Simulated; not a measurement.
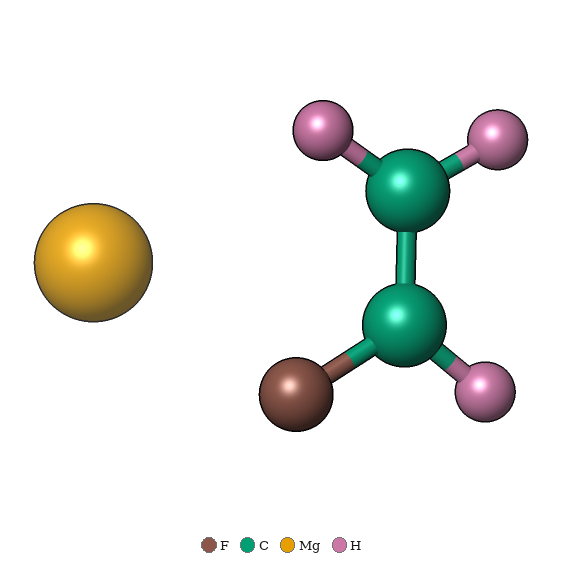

The computed structure is the end point of a PBE0-D4/def2-TZVP optimisation. No frequency run is at hand to confirm it as a minimum. Properties computed with RKS PBE0-D4/def2-TZVPP.

What does the calculation give?

The species is C₂H₃FMg.
- HOMO energy (Kohn–Sham orbital): −5.22 eV
- LUMO energy (Kohn–Sham orbital): −0.65 eV
- HOMO–LUMO gap: 4.57 eV
- dispersion correction: −10.9 kJ/mol

Run time: the PBE0-D4/def2-TZVPP run behind this (7 atoms in its input) took 2 s of wall time on 2 threads of Arm Neoverse V2. The host was shared with other jobs. The program was a development build.
